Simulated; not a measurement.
## SiH₃O: single-point calculation

SiH₃O, multiplicity 2, computed with RPA (PBE)/def2-SVP, UKS.

The geometry was optimised with B3LYP/def2-SVP.

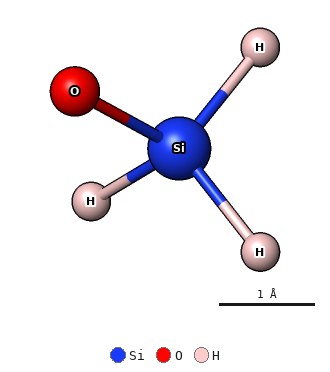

Fig. 1: The structure (ball-and-stick view, seen at a tilt). Bond lengths as drawn: H–Si 1.49 to 1.50 Å and O–Si 1.68 Å.

**Input**
```yaml
crystal:
  periodic: [false, false, false]
  atoms:
    - symbol: Si
      position_ang: [-0.561830, 0.782121, 0.331497]
    - symbol: O
      position_ang: [0.043196, -0.702764, -0.168871]
    - symbol: H
      position_ang: [-1.178765, 0.411021, 1.647556]
    - symbol: H
      position_ang: [0.505935, 1.800768, 0.543651]
    - symbol: H
      position_ang: [-1.608636, 1.319655, -0.583732]
basis:
  gaussian: {orbitals: def2-SVP}
magnetization: {spin_polarized: true, initial_magnetization: 1}
hamiltonian: {xc: pbe}
correlation: {method: rpa, frozen_orbitals: {H: 0, O: 1, Si: 5}}
```

Run as:
```bash
dft run molecule.yaml --threads 1 --pin off --max-ram 3480MiB --events-out events.jsonl --progress --plain --runs-dir runs
```

**Output**
```
Functional definition: PBE
  name "PBE"
  parameter kappa = 0.804
  parameter beta = 0.06672455060314922
  exchange = pbe_x(kappa = kappa, mu = beta*pi^2/3)
  correlation = pbe_c(beta = beta)
448 factors; integrals over basis functions are off by at most 1.1e-3 eV
mean field evaluation 1: about -9956.6538 eV, gradient 3.2e1 eV
mean field evaluation 2: about -9956.6526 eV, gradient 3.2e1 eV
mean field evaluation 4: about -9960.9163 eV, gradient 5.6e0 eV
mean field evaluation 8: about -9961.0711 eV, gradient 3.3e-1 eV
mean field evaluation 16: about -9961.0720 eV, gradient 4.1e-5 eV
mean field evaluation 32: about -9961.0587 eV, gradient 1.4e0 eV
mean field -9961.07199641 eV, -366.0626440111 hartree, gradient 9.4e-6 eV, S^2 0.753049; 5 other end points of the search recorded, 0 dependent functions left out
6 core orbitals not correlated: weight in the atoms' cores, before any rotation towards them, 1.000 or more for the frozen orbitals, at most 0.000 for the correlated occupied ones
reference -9940.82842208 eV, -365.3187063759 hartree; 7, 6 occupied and 34, 35 virtual orbitals, 448 factors
Total energy: -9953.56225275 eV, -365.7866660217 hartree
```

**Key numbers**

- outcome: converged
- total energy: −365.786666 hartree
- SCF energy: −366.062645 hartree
- correlation energy: −0.467960 hartree
- basis functions: 47
- ⟨S²⟩: 0.753
- SCF solution under orbital rotations: stable
- hardware: 1 thread of Arm Neoverse V2, 24 GiB of memory available, shared host
- wall time: 3.3 s
- peak memory: 0.1 GiB
